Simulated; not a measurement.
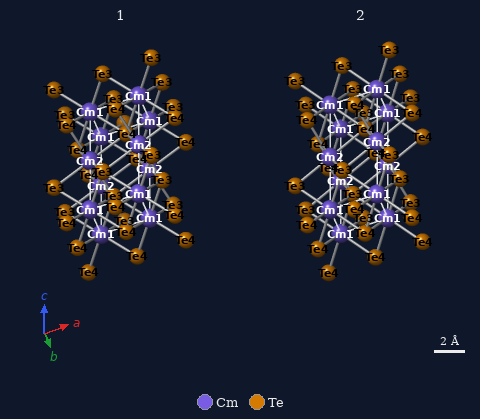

Two geometries of a crystal of CmTe (built on the NiAs type) (coarse preliminary run), drawn at one scale. One is the start of a relaxation, the other its converged end. A ball-and-stick model of the cell of the calculation, seen from a free direction.

These are results of DFT PBEsol, scalar-relativistic, plane waves, PAW, not measurements. Settings: plane-wave cutoff 420 eV; k-point mesh 4 × 4 × 4; occupations gaussian; smearing width 0.05 eV; collinear spin; cell relaxed at fixed volume; force threshold 0.01 eV/Å; at most 40 steps.

**Which geometry has the lower energy?**

Structure 2 is the relaxed one. Case: volume 30.068 Å^3/atom. The atoms keep their places relative to the cell (all moves are under 0.005 Å). The drawn cell changes at constant volume: a = b 4.360 → 4.212 Å (−3.4 %), c 7.306 → 7.828 Å (+7.1 %). Near-neighbour distances that change, for instance: Cm1–Te3 3.110 → 3.121 Å. Bond angles that change, for instance: Cm1–Te3–Cm2 71.9° → 77.7°, Te3–Cm1–Te4 91.0° → 95.1°, Te3–Cm1–Te3 89.0° → 84.9°. The space group stays P6_3/mmc (No. 194). After 4 accepted moves (6 points after the start) the energy has fallen by 5.3 meV per atom. All forces vanish by symmetry, so only the cell relaxes. Pressure: 0.02 GPa at the start and −0.92 GPa at the end. The line search rejected the trial step at point 4 of the run. The SCF was repeated once at an unchanged geometry on a basis and grid sized afresh for the cell, which shifted the energy by 0.1 meV per atom at most. The run may lie on a higher electronic state than the lowest, so the end point isn't shown to be the ground-state structure.

Timing: the PBEsol fixed-volume relaxation behind this (4 atoms in its input) took 49 s of wall time on 4 threads (processor not recorded). The program was a development build.
